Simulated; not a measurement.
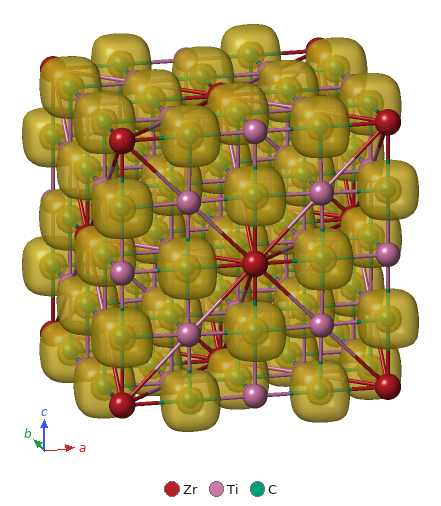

Figure 1: ZrTi$_{7}$C$_{8}$. Isosurface of the ELF at 0.6 (yellow), seen slightly off an axis. Core shells and regions of very low density are left out. Sticks mark near contacts.

Space group Fm-3m; a generated structure, not necessarily the stable one; computed without spin polarisation.

These are results of an electronic-structure code, DFT PBEsol, scalar-relativistic, plane waves, PAW, not measurements.

Input file:

```
crystal:
  lattice:
    - [-4.3473383814, 4.3473383814, 0.0]
    - [-4.3473383814, 0.0, 4.3473383814]
    - [0.0, 4.3473383814, 4.3473383814]
  atoms:
    - { symbol: Zr, position: [0.0, 0.0, 0.0] }
    - { symbol: Ti, position: [0.5, 0.0, 0.0] }
    - { symbol: Ti, position: [0.0, 0.5, 0.0] }
    - { symbol: Ti, position: [0.0, 0.0, 0.5] }
    - { symbol: Ti, position: [0.5, 0.5, 0.0] }
    - { symbol: Ti, position: [0.5, 0.0, 0.5] }
    - { symbol: Ti, position: [0.0, 0.5, 0.5] }
    - { symbol: Ti, position: [0.5, 0.5, 0.5] }
    - { symbol: C, position: [0.75, 0.75, 0.75] }
    - { symbol: C, position: [0.2559280026, 0.7440719974, 0.7440719974] }
    - { symbol: C, position: [0.7440719974, 0.2559280026, 0.7440719974] }
    - { symbol: C, position: [0.7440719974, 0.7440719974, 0.2559280026] }
    - { symbol: C, position: [0.2559280026, 0.2559280026, 0.7440719974] }
    - { symbol: C, position: [0.2559280026, 0.7440719974, 0.2559280026] }
    - { symbol: C, position: [0.7440719974, 0.2559280026, 0.2559280026] }
    - { symbol: C, position: [0.25, 0.25, 0.25] }
basis:
  ecutwfc: 420
kpoints:
  mp_grid: { grid: [8, 8, 8] }
hamiltonian:
  xc: pbesol
scf:
  occupations: { method: gaussian, width: 0.1 }
output:
  forces: true
  stress: true
  eigenvalues: true
  write_density: true
  write_potential: true
  elf: true
  volumetric_format: npy
relax:
  adjacent_minimum: "off"
  f_tol: 0.005
  max_steps: 80
  cell: { stress_tol: 0.05 }
```

Command:

```sh
dft run input.yaml --threads 4 --pin off --max-ram 10240MiB --backend cpu --events-out ev --progress --plain --runs-dir out
```

Below, planes, directions and counts refer to the conventional cell (a = 8.69 Å, b = 8.69 Å, c = 8.69 Å, α = 90.00°, β = 90.00°, γ = 90.00°).

The fields are those of the run's last geometry, not of the input's.

> Describe the localisation domains.

At this value the surface marks out 32 regions wrapped around C (the valence shell of each), counted in one cell of 64 atoms. Regions shared between cells count once.

Values along some short contacts:
Ti–C (2.12 Å): the ELF peaks at about 0.80 in the valence shell of C, 0.7 Å from its nucleus, and is about 0.30 at the midpoint. Zr–C (2.23 Å): the ELF peaks at about 0.75 in the valence shell of C, 0.7 Å from its nucleus, and drops to about 0.25 between the two atoms; no shared electron pair shows on this line.

Cost: the PBEsol cell relaxation behind this (16 atoms in its input) took 17 s of wall time on 4 threads of Intel Xeon Platinum 8375C (Ice Lake), with a peak memory of 0.93 GiB. The host was shared with other jobs. The program was a development build.
